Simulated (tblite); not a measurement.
**Nudged elastic band of C3H5OSn**

C3H5OSn, multiplicity 2, computed with GFN2-xTB, R-SCC, ALPB solvent water (tblite 0.8.0).

The run did not end well. The geometry comes from this level: GFN2-xTB.

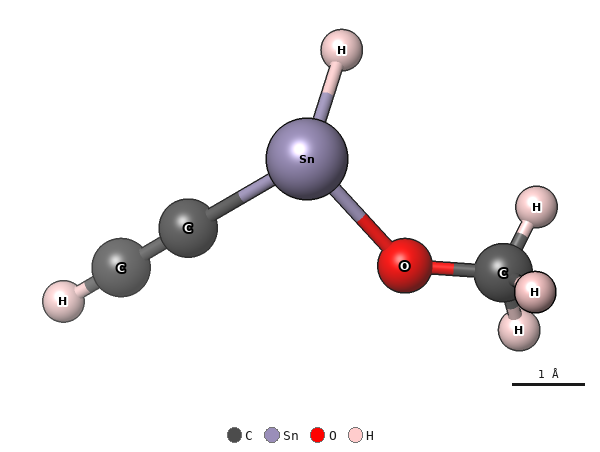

*The input geometry (ball-and-stick view, seen at a tilt). Sticks mark near contacts.*

### Input file (run.py)
```python
import json
import numpy as np
from ase.io import read
from tblite.ase import TBLite
from ase.units import kcal, mol as mol_
from ase.units import Debye
from ase.optimize import BFGS
from ase.mep import NEB
from ase.optimize import MDMin

mol = read("start.xyz")
start = mol.get_positions()

mol.calc = TBLite(
    method="GFN2-xTB",
    charge=0,
    multiplicity=2,
    accuracy=0.1,
    solvation=("alpb", "water", "reference"),
    verbosity=0,
)
BFGS(mol, logfile=None).run(fmax=0.01, steps=300)
end = mol.copy()
ids, moving = [7, 4, 3, 2], [0, 1, 2, 5, 6]
end.rotate_dihedral(*ids, 120, indices=moving)
end.calc = TBLite(
    method="GFN2-xTB",
    multiplicity=2,
    accuracy=0.1,
    solvation=("alpb", "water", "reference"),
    verbosity=0,
)
BFGS(end, logfile=None).run(fmax=0.01, steps=300)
print(f"dihedral: start {mol.get_dihedral(*ids):.1f}, end {end.get_dihedral(*ids):.1f} degrees")
images = [mol]
span = (end.get_dihedral(*ids) - mol.get_dihedral(*ids)) % 360
for n in range(1, 8):
    im = mol.copy()
    im.rotate_dihedral(*ids, span * n / 8, indices=moving)
    im.calc = TBLite(
    method="GFN2-xTB",
    charge=0,
    multiplicity=2,
    accuracy=0.1,
    solvation=("alpb", "water", "reference"),
    verbosity=0,
)
    images.append(im)
images.append(end)
neb = NEB(images, k=0.1, climb=True, method="improvedtangent", remove_rotation_and_translation=True)
opt = MDMin(neb, logfile="-")
done = opt.run(fmax=0.03, steps=200)
e = np.array([im.get_potential_energy() for im in images])
print("converged:", done)
print("image  dihedral   E - E(start)/(kcal/mol)")
for n, im in enumerate(images):
    print(f"{n:4d} {im.get_dihedral(*ids):9.1f} {(e[n] - e[0]) / (kcal / mol_):14.5f}")
print(f"barrier forward {(e.max() - e[0]) / (kcal / mol_):.5f}, backward {(e.max() - e[-1]) / (kcal / mol_):.5f} kcal/mol")
json.dump(dict(energy=mol.get_potential_energy(), forces=mol.get_forces().tolist(), dipole=mol.get_dipole_moment().tolist(), charges=mol.get_charges().tolist(),
               symbols=mol.get_chemical_symbols(), start=start.tolist(), final=mol.positions.tolist(), success=bool(done), scan_energies=e.tolist(), frames=[im.positions.tolist() for im in images]), open("results.json", "w"))
```

### File start.xyz
```
10

C     -2.529890     0.758600     2.031130
C     -1.636610     0.062270     1.618990
Sn    -0.097110    -1.281980     0.835630
O      0.230750    -0.155360    -0.883550
C      1.257600    -0.003750    -1.794830
H     -3.283860     1.397880     2.402480
H      1.469820    -0.961680     1.966470
H      2.247140    -0.088730    -1.336520
H      1.167300     1.000190    -2.226440
H      1.174840    -0.727450    -2.613360
```

Command:
```bash
python run.py
```

### Output
```
dihedral: start 288.3, end 58.2 degrees
       Step     Time          Energy          fmax
MDMin:    0 18:13:51     -409.418998        1.772604
MDMin:    1 18:13:52     -409.460253        0.776825
MDMin:    2 18:13:52     -409.454509        2.610699
MDMin:    3 18:13:52     -407.880616       25.540212
MDMin:    4 18:13:52     -407.375807       17.630768
MDMin:    5 18:13:52     -408.548131       18.018453
MDMin:    6 18:13:53     -407.224920       16.708081
MDMin:    7 18:13:53     -408.330645       20.134720
MDMin:    8 18:13:53     -407.411810       16.344745
MDMin:    9 18:13:53     -408.380454       19.292929
MDMin:   10 18:13:53     -407.392839       14.784390
MDMin:   11 18:13:53     -407.478789       28.516206
MDMin:   12 18:13:53     -407.802042       13.581033
MDMin:   13 18:13:54     -407.516815       27.958872
MDMin:   14 18:13:54     -407.776686       14.030858
MDMin:   15 18:13:54     -407.609810       27.352139
MDMin:   16 18:13:54     -407.787196       13.490549
MDMin:   17 18:13:55     -407.303005       30.038108
MDMin:   18 18:13:55     -407.905133       12.913825
MDMin:   19 18:13:55     -407.293602       29.888036
MDMin:   20 18:13:55     -407.919283       13.265607
MDMin:   21 18:13:55     -407.383079       29.073129
MDMin:   22 18:13:56     -407.888324       12.942759
MDMin:   23 18:13:56     -407.344757       29.530973
MDMin:   24 18:13:56     -407.908638       12.754298
MDMin:   25 18:13:56     -407.220708       30.603692
MDMin:   26 18:13:56     -407.941834       12.686887
MDMin:   27 18:13:56     -407.261107       30.049783
MDMin:   28 18:13:57     -407.934935       12.586732
MDMin:   29 18:13:57     -407.160734       31.034756
MDMin:   30 18:13:57     -407.977670       12.405826
MDMin:   31 18:13:57     -407.108347       31.520487
MDMin:   32 18:13:57     -407.998268       12.314411
MDMin:   33 18:13:57     -407.057994       31.921487
MDMin:   34 18:13:57     -408.002891       12.351229
MDMin:   35 18:13:58     -407.092772       31.489496
MDMin:   36 18:13:58     -407.995485       12.206046
MDMin:   37 18:13:58     -406.983065       32.548697
MDMin:   38 18:13:58     -408.041916       12.096482
MDMin:   39 18:13:59     -406.931668       33.007405
MDMin:   40 18:13:59     -408.058950       12.050576
MDMin:   41 18:13:59     -406.896388       33.292365
MDMin:   42 18:13:59     -408.071054       11.980892
MDMin:   43 18:13:59     -406.830189       33.768130
MDMin:   44 18:14:00     -408.081581       11.893647
MDMin:   45 18:14:00     -406.769591       34.372891
MDMin:   46 18:14:00     -408.110493       11.841022
MDMin:   47 18:14:00     -406.733297       34.697193
MDMin:   48 18:14:00     -408.121884       11.815959
MDMin:   49 18:14:01     -406.705104       34.929889
MDMin:   50 18:14:01     -408.130779       11.774412
MDMin:   51 18:14:01     -406.673407       35.196534
MDMin:   52 18:14:01     -408.140410       11.738681
MDMin:   53 18:14:01     -406.642318       35.453900
MDMin:   54 18:14:01     -408.149167       11.711792
MDMin:   55 18:14:01     -406.620673       35.641711
MDMin:   56 18:14:02     -408.156135       11.685883
MDMin:   57 18:14:02     -406.596025       35.847946
MDMin:   58 18:14:02     -408.163508       11.657752
MDMin:   59 18:14:02     -406.571596       36.052937
MDMin:   60 18:14:02     -408.170707       11.632073
MDMin:   61 18:14:03     -406.548447       36.247016
MDMin:   62 18:14:03     -408.177447       11.608559
MDMin:   63 18:14:03     -406.526898       36.427522
MDMin:   64 18:14:03     -408.183689       11.586840
MDMin:   65 18:14:03     -406.506810       36.595698
MDMin:   66 18:14:04     -408.189496       11.566543
MDMin:   67 18:14:04     -406.487920       36.753619
MDMin:   68 18:14:04     -408.194931       11.547496
MDMin:   69 18:14:04     -406.470114       36.902217
MDMin:   70 18:14:04     -408.200016       11.529718
MDMin:   71 18:14:05     -406.453414       37.041394
MDMin:   72 18:14:05     -408.204758       11.513167
MDMin:   73 18:14:05     -406.437795       37.171480
MDMin:   74 18:14:05     -408.209184       11.497685
MDMin:   75 18:14:06     -406.423134       37.293474
MDMin:   76 18:14:06     -408.213327       11.483136
MDMin:   77 18:14:06     -406.409321       37.408278
MDMin:   78 18:14:06     -408.217216       11.469475
MDMin:   79 18:14:06     -406.396330       37.516117
MDMin:   80 18:14:07     -408.220857       11.456693
MDMin:   81 18:14:07     -406.384151       37.617128
MDMin:   82 18:14:07     -408.224261       11.444737
MDMin:   83 18:14:07     -406.372739       37.711714
MDMin:   84 18:14:07     -408.227446       11.433521
MDMin:   85 18:14:08     -406.362033       37.800375
MDMin:   86 18:14:08     -408.230428       11.422993
MDMin:   87 18:14:08     -406.351988       37.883488
MDMin:   88 18:14:09     -408.233220       11.413129
MDMin:   89 18:14:09     -406.342585       37.961197
MDMin:   90 18:14:09     -408.235826       11.403908
MDMin:   91 18:14:09     -406.333803       38.033719
MDMin:   92 18:14:09     -408.238258       11.395287
MDMin:   93 18:14:10     -406.325608       38.101351
MDMin:   94 18:14:10     -408.240526       11.387223
MDMin:   95 18:14:10     -406.317962       38.164383
MDMin:   96 18:14:10     -408.242640       11.379683
MDMin:   97 18:14:10     -406.310840       38.223038
MDMin:   98 18:14:11     -408.244607       11.372648
MDMin:   99 18:14:11     -406.304221       38.277506
MDMin:  100 18:14:11     -408.246434       11.366094
MDMin:  101 18:14:11     -406.298087       38.327920
MDMin:  102 18:14:11     -408.248127       11.359995
MDMin:  103 18:14:12     -406.292416       38.374484
MDMin:  104 18:14:12     -408.249693       11.354325
MDMin:  105 18:14:12     -406.287184       38.417391
MDMin:  106 18:14:12     -408.251139       11.349065
MDMin:  107 18:14:12     -406.282376       38.456762
MDMin:  108 18:14:12     -408.252468       11.344200
MDMin:  109 18:14:13     -406.277969       38.492802
MDMin:  110 18:14:13     -408.253688       11.339708
MDMin:  111 18:14:13     -406.273950       38.525612
MDMin:  112 18:14:13     -408.254803       11.335571
MDMin:  113 18:14:13     -406.270305       38.555309
MDMin:  114 18:14:14     -408.255816       11.331776
MDMin:  115 18:14:14     -406.267013       38.582080
MDMin:  116 18:14:14     -408.256734       11.328302
MDMin:  117 18:14:14     -406.264064       38.605987
MDMin:  118 18:14:14     -408.257560       11.325147
MDMin:  119 18:14:14     -406.261443       38.627177
MDMin:  120 18:14:15     -408.258297       11.322287
MDMin:  121 18:14:15     -406.259136       38.645746
MDMin:  122 18:14:15     -408.258949       11.319709
MDMin:  123 18:14:15     -406.257136       38.661761
MDMin:  124 18:14:15     -408.259520       11.317405
MDMin:  125 18:14:15     -406.255426       38.675369
MDMin:  126 18:14:15     -408.260012       11.315362
MDMin:  127 18:14:16     -406.253992       38.686687
MDMin:  128 18:14:16     -408.260431       11.313566
MDMin:  129 18:14:16     -406.252831       38.695726
MDMin:  130 18:14:16     -408.260777       11.312012
MDMin:  131 18:14:16     -406.251926       38.702648
MDMin:  132 18:14:17     -408.261055       11.310686
MDMin:  133 18:14:17     -406.251273       38.707457
MDMin:  134 18:14:17     -408.261265       11.309583
MDMin:  135 18:14:17     -406.250861       38.710275
MDMin:  136 18:14:17     -408.261411       11.308692
MDMin:  137 18:14:17     -406.250678       38.711181
MDMin:  138 18:14:18     -408.261496       11.308005
MDMin:  139 18:14:18     -406.250713       38.710277
MDMin:  140 18:14:18     -408.261523       11.307510
MDMin:  141 18:14:18     -406.250962       38.707587
MDMin:  142 18:14:18     -408.261493       11.307202
MDMin:  143 18:14:18     -406.251421       38.703139
MDMin:  144 18:14:19     -408.261407       11.307077
MDMin:  145 18:14:19     -406.252078       38.697048
MDMin:  146 18:14:19     -408.261268       11.307128
MDMin:  147 18:14:19     -406.252924       38.689390
MDMin:  148 18:14:19     -408.261078       11.307344
MDMin:  149 18:14:19     -406.253958       38.680155
MDMin:  150 18:14:20     -408.260839       11.307724
MDMin:  151 18:14:20     -406.255171       38.669425
MDMin:  152 18:14:20     -408.260552       11.308261
MDMin:  153 18:14:20     -406.256555       38.657265
MDMin:  154 18:14:20     -408.260218       11.308947
MDMin:  155 18:14:20     -406.258106       38.643719
MDMin:  156 18:14:20     -408.259841       11.309778
MDMin:  157 18:14:21     -406.259816       38.628834
MDMin:  158 18:14:21     -408.259420       11.310750
MDMin:  159 18:14:21     -406.261679       38.612686
MDMin:  160 18:14:21     -408.258959       11.311855
MDMin:  161 18:14:21     -406.263691       38.595276
MDMin:  162 18:14:22     -408.258458       11.313090
MDMin:  163 18:14:22     -406.265852       38.576614
MDMin:  164 18:14:22     -408.257916       11.314453
MDMin:  165 18:14:22     -406.268152       38.556790
MDMin:  166 18:14:23     -408.257337       11.315940
MDMin:  167 18:14:23     -406.270584       38.535873
MDMin:  168 18:14:23     -408.256722       11.317542
MDMin:  169 18:14:24     -406.273145       38.513854
MDMin:  170 18:14:24     -408.256072       11.319256
MDMin:  171 18:14:25     -406.275833       38.490776
MDMin:  172 18:14:25     -408.255388       11.321081
MDMin:  173 18:14:25     -406.278643       38.466671
MDMin:  174 18:14:25     -408.254671       11.323012
MDMin:  175 18:14:26     -406.281572       38.441564
MDMin:  176 18:14:26     -408.253921       11.325047
MDMin:  177 18:14:26     -406.284614       38.415500
MDMin:  178 18:14:26     -408.253140       11.327182
MDMin:  179 18:14:26     -406.287766       38.388506
MDMin:  180 18:14:27     -408.252329       11.329414
MDMin:  181 18:14:27     -406.291028       38.360581
MDMin:  182 18:14:27     -408.251488       11.331741
MDMin:  183 18:14:27     -406.294390       38.331827
MDMin:  184 18:14:27     -408.250620       11.334156
MDMin:  185 18:14:28     -406.297849       38.302234
MDMin:  186 18:14:28     -408.249724       11.336658
MDMin:  187 18:14:28     -406.301408       38.271795
MDMin:  188 18:14:28     -408.248800       11.339247
MDMin:  189 18:14:28     -406.305060       38.240570
MDMin:  190 18:14:28     -408.247851       11.341918
MDMin:  191 18:14:29     -406.308801       38.208589
MDMin:  192 18:14:29     -408.246877       11.344669
MDMin:  193 18:14:29     -406.312628       38.175878
MDMin:  194 18:14:29     -408.245878       11.347496
MDMin:  195 18:14:29     -406.316536       38.142474
MDMin:  196 18:14:29     -408.244857       11.350395
MDMin:  197 18:14:30     -406.320528       38.108348
MDMin:  198 18:14:30     -408.243811       11.353368
MDMin:  199 18:14:30     -406.324595       38.073582
MDMin:  200 18:14:30     -408.242745       11.356409
converged: False
image  dihedral   E - E(start)/(kcal/mol)
   0     288.3        0.00000
   1     283.3        0.03773
   2     227.4       29.06234
   3     209.6       29.01676
   4     139.6       28.99802
   5     104.5       29.12700
   6      82.2       29.35835
   7      74.1       29.46664
   8      58.2        0.01655
barrier forward 29.46664, backward 29.45009 kcal/mol
```

### The last band as extended XYZ (Å, eV, eV/Å)
```
10
Properties=species:S:1:pos:R:3 image=0 energy=-409.52054
C    -2.6480    0.9856    0.8968
C    -1.6259    0.3375    0.9386
Sn    0.2162   -0.9225    1.1868
O     0.6644   -0.2394   -0.7067
C     1.0180    0.1657   -1.9718
H    -3.5526    1.5434    0.8858
H     2.7096   -2.8098    5.7255
H     1.9679    0.7121   -1.9651
H     0.2551    0.8954   -2.3097
H     0.9954   -0.6679   -2.6801
10
Properties=species:S:1:pos:R:3 image=1 energy=-409.51890
C    -2.6673    0.9460    0.8798
C    -1.6345    0.3157    0.9323
Sn    0.2191   -0.9276    1.1867
O     0.6722   -0.2352   -0.7034
C     1.0081    0.1700   -1.9733
H    -3.5809    1.4891    0.8631
H     2.7275   -2.7538    5.7445
H     2.0502    0.5177   -2.0119
H     0.4185    1.0786   -2.2029
H     0.7870   -0.6005   -2.7149
10
Properties=species:S:1:pos:R:3 image=2 energy=-408.26028
C    -2.7756    0.9437    0.7797
C    -1.5939    0.2156    0.9885
Sn    0.2680   -0.9715    1.1978
O     0.7214   -0.2442   -0.6996
C     0.9904    0.2144   -1.9717
H    -3.6901    1.4278    0.8118
H     2.7789   -2.6724    5.8056
H     2.0747    0.1464   -2.1657
H     0.7861    1.2946   -2.0225
H     0.4401   -0.3541   -2.7238
10
Properties=species:S:1:pos:R:3 image=3 energy=-408.26225
C    -2.7898    0.9159    0.7690
C    -1.6078    0.1895    0.9775
Sn    0.2759   -0.9621    1.2011
O     0.7253   -0.2377   -0.6971
C     0.9929    0.2388   -1.9638
H    -3.7098    1.3899    0.7993
H     2.7896   -2.6372    5.8179
H     2.0369   -0.0050   -2.2301
H     0.9496    1.3353   -1.9703
H     0.3372   -0.2276   -2.7036
10
Properties=species:S:1:pos:R:3 image=4 energy=-408.26307
C    -2.8140    0.8703    0.7545
C    -1.6351    0.1368    0.9567
Sn    0.2904   -0.9367    1.2106
O     0.7315   -0.2237   -0.6936
C     1.0174    0.2762   -1.9470
H    -3.7405    1.3316    0.7805
H     2.8050   -2.5819    5.8378
H     1.9127   -0.2323   -2.3464
H     1.2182    1.3493   -1.9058
H     0.2143    0.0103   -2.6473
10
Properties=species:S:1:pos:R:3 image=5 energy=-408.25747
C    -2.8388    0.8236    0.7425
C    -1.6515    0.1017    0.9451
Sn    0.2958   -0.9248    1.2133
O     0.7344   -0.2099   -0.6919
C     1.0513    0.2922   -1.9356
H    -3.7736    1.2679    0.7610
H     2.8184   -2.5223    5.8557
H     1.7355   -0.3989   -2.4543
H     1.4799    1.2932   -1.8666
H     0.1488    0.2772   -2.5691
10
Properties=species:S:1:pos:R:3 image=6 energy=-408.24744
C    -2.8633    0.7757    0.7282
C    -1.6591    0.0820    0.9385
Sn    0.2983   -0.9211    1.2118
O     0.7360   -0.1949   -0.6889
C     1.0777    0.2928   -1.9313
H    -3.8071    1.2004    0.7411
H     2.8305   -2.4621    5.8713
H     1.5255   -0.5014   -2.5452
H     1.7133    1.1773   -1.8547
H     0.1482    0.5512   -2.4707
10
Properties=species:S:1:pos:R:3 image=7 energy=-408.24275
C    -2.8750    0.7515    0.7205
C    -1.6614    0.0758    0.9377
Sn    0.2999   -0.9190    1.2112
O     0.7361   -0.1872   -0.6873
C     1.0857    0.2899   -1.9316
H    -3.8225    1.1680    0.7314
H     2.8357   -2.4343    5.8783
H     1.4199   -0.5288   -2.5815
H     1.8091    1.1057   -1.8585
H     0.1726    0.6784   -2.4201
10
Properties=species:S:1:pos:R:3 image=8 energy=-409.51982
C    -2.8197    0.6379    0.7779
C    -1.7222    0.1317    0.8542
Sn    0.2531   -0.8805    1.1956
O     0.7131   -0.1563   -0.6780
C     1.0933    0.2781   -1.9256
H    -3.7893    1.0713    0.7336
H     2.8188   -2.3668    5.8550
H     1.2185   -0.5579   -2.6205
H     1.9659    0.9385   -1.8704
H     0.2687    0.9040   -2.3218
```

### Outcome

```json
{"quantity": "outcome", "value": "not converged"}
{"quantity": "hardware", "value": "1 thread of AMD EPYC (Zen 3), 189 GiB of memory available, shared host"}
{"quantity": "wall time", "value": "44 s"}
{"quantity": "peak memory", "value": "0.093 GiB"}
```

### Diagnosis

The run did not converge. Its last values are not results. The record of the run, not the program, notes: no spin polarisation.
